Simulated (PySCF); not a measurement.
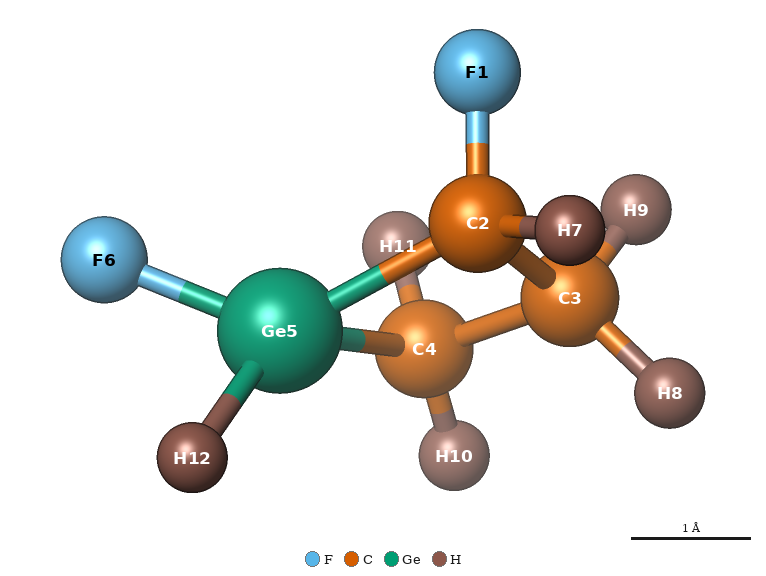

Orthographic view. Depth is shown by fading: the farther an atom, the more it takes the colour of the background. Geometry: a frame of a GFN2-xTB molecular-dynamics simulation, not a minimum.

Write a Z-matrix (Å, degrees) in the order of the atom numbers, with these reference atoms: 2 to 1; 3 to 2, 1; 4 to 3, 2, 1; 5 to 2, 1, 3; 6 to 5, 2, 1; 7 to 2, 1, 3; 8 to 3, 2, 7; 9 to 3, 8, 2; 10 to 4, 3, 9; 11 to 4, 10, 3; 12 to 5, 6, 4.

```
F  
C    1   1.301
C    2   1.562   1   104.0
C    3   1.565   2    98.3   1   -97.4
Ge   2   1.946   1   114.2   3  -101.3
F    5   1.632   2   130.7   1   -14.4
H    2   1.229   1   101.6   3   109.0
H    3   1.208   2   114.5   7    27.0
H    3   1.055   8   102.8   2   119.4
H    4   1.039   3   106.7   9   101.2
H    4   1.174  10   113.7   3   118.6
H    5   1.710   6    88.0   4  -141.6
```

Time and hardware: the PBE0/pcSseg-1 NMR shielding run behind this (12 atoms in its input) took 45 s of wall time on one thread (processor not recorded).
